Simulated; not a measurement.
**In$_{2}$SbAs: single-point calculation**

The run: single-point calculation of In$_{2}$SbAs (Amm2, 4 atoms in the cell). Method and program: DFT, PBE, plane waves, PAW.

The structure was made by a generator, so it may or may not be a known phase.

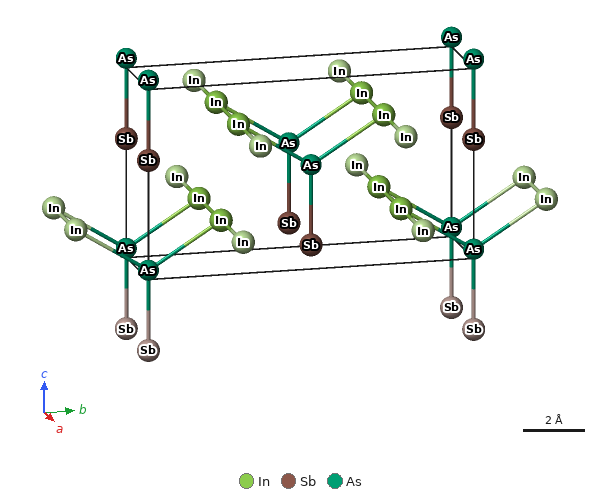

Figure 1. The structure (ball-and-stick view of the cell 2 times as large as that of the calculation, set on its symmetry axes, seen slightly off an axis; neighbours outside the cell are drawn fainter). An atom can appear more than once, as a periodic image.

### The input
```yaml
crystal:
  lattice:
    - [2.9709269606, 0.0, 0.0]
    - [0.0, 5.580821258, 3.2647269313]
    - [0.0, -5.580821258, 3.2647269313]
  atoms:
    - { symbol: In, position: [0.0, 0.0635936949, 0.5104484163] }
    - { symbol: In, position: [0.0, 0.5104484163, 0.0635936949] }
    - { symbol: Sb, position: [0.0, 0.6268063184, 0.6268063184] }
    - { symbol: As, position: [0.0, 0.0491515704, 0.0491515704] }
basis:
  ecutwfc: "400 K"
kpoints:
  mp_grid: { grid: [16, 8, 8] }
hamiltonian:
  xc: pbe
scf:
  occupations: { method: gaussian, width: 0.1 }
  max_iter: 75
output:
  forces: true
  eigenvalues: true
  stress: true
```

Hardware: 1 thread of Intel Xeon @ 2.50GHz (Skylake/Cascade Lake), 189 GiB of memory available, shared host.

Launched with:
```bash
dft run input.yaml --threads 1 --pin off --max-ram 2560MiB --backend cpu --events-out ev --progress --plain --runs-dir out
```

### What the program printed
```
Error: inconsistent input (basis.ecutwfc, kpoints): the smallest per-k basis holds n_pw = 0 plane waves (k-point 1, counted from 0 among those solved) but the deck needs at least 29 band(s) per channel, and no run solves more bands than the smallest per-k basis has plane waves; raise basis.ecutwfc until the smallest per-k basis, which caps the automatic band count, holds at least 29 plane waves
```

### What the run reported

| quantity | value |
| --- | --- |
| outcome | refused by the program |
| space group (tolerance 0.01 Å) | Amm2 (38) |

### Diagnosis

The input was spoiled on purpose: a cutoff in the wrong unit (`basis.ecutwfc`). The program refused the input: “inconsistent input (basis.ecutwfc, kpoints): the smallest per-k basis holds n_pw = 0 plane waves (k-point 1, counted from 0 among those solved) but the deck needs at least 29 band(s) per channel, and no run solves more bands than the smallest per-k basis has plane waves …”

The run behind this (4 atoms in its input) lasted 0.37 s of wall time on one thread of Intel Xeon at 2.5 GHz (Skylake/Cascade Lake). The machine was shared, so the time is rough. The program was a development build.
